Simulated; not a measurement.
# States layer by layer in three layers of Ta₂CS₂ MXene

The density of states of three layers of Ta₂CS₂ MXene, projected onto the atoms of each layer (LDA, 24 × 24 k-points in the plane). Symbols along the top name the layers, the dashed line is the Fermi level. The brightest or darkest 1 % of values share one colour.

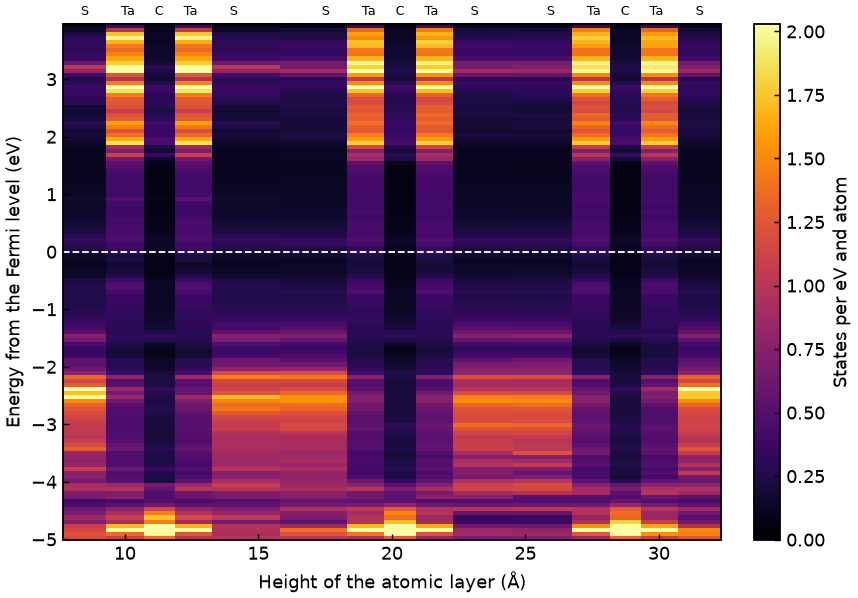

Within 1 eV of the Fermi level six of the Ta layers have the most states, 0.37 per eV and atom, and the C layers at 11.3, 20.3 and 28.7 Å the fewest, 0.10. Spin–orbit coupling is left out. Whether such a sheet can be made isn't tested here.

Unless a measurement is named, the values are calculated.

Cost of the run (SCF and DOS, LDA, Ta2CS2, 15 atoms, k-mesh 24×24×1, cutoff 420 eV): 84 s of wall time on 4 threads of Arm Neoverse V2, shared host.
